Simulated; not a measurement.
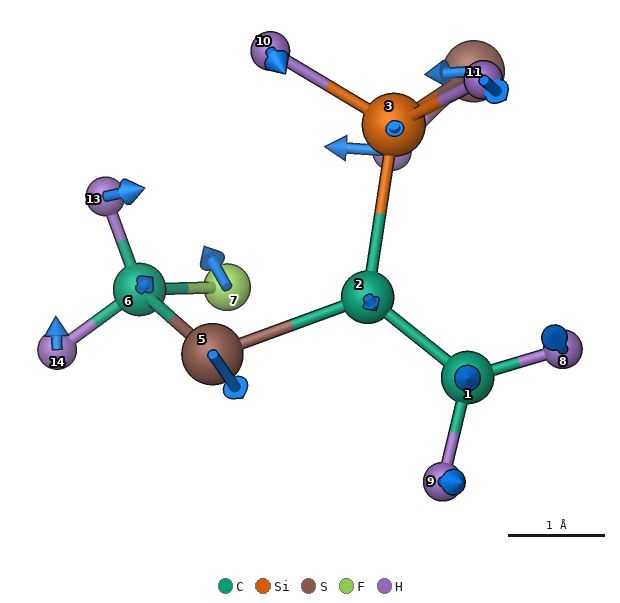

A relaxation of C₃H₇FS₂Si. The starting structure is drawn; blue arrows show the displacements, at their true length. The two geometries are superimposed by the best rigid fit.

The picture is a ball-and-stick view, seen at a tilt.

The run prepares the start of a later molecular dynamics calculation, from a guessed geometry.

The calculation used an electronic-structure code, RKS PBE0-D4/STO-3G. (no spin polarisation; force threshold 0.02 eV/Å; at most 40 steps)

### Describe the change and its energy.

An S atom moves most after the best rigid fit: 0.97 Å. Largest moves by element: S 0.97 Å, H 0.95 Å, F 0.66 Å, C 0.43 Å, Si 0.21 Å. Near-neighbour distances that change, for instance: S–Si 2.188 → 2.110 Å, H–Si 1.518 → 1.451 Å, C–H 1.051 → 1.112 Å, C–F 1.364 → 1.417 Å. Bond angles that change, for instance: C–C–H 115.4° → 123.0°, Si–C–S 118.8° → 124.6°, S–Si–H 106.7° → 112.2°. Among other motions, groups turn about C–S by about 50°, C–Si by about 45°, C–S by about 40°. Over 16 geometry steps the energy falls by 20.3 kcal/mol. Largest force component: 3 eV/Å at the start, 0.014 eV/Å at the end. The run took 68 s on 1 thread of Arm Neoverse V1, on a shared host, peak memory 0.15 GiB.

Limits of the set-up: STO-3G is a minimal basis, so the numbers are rough.
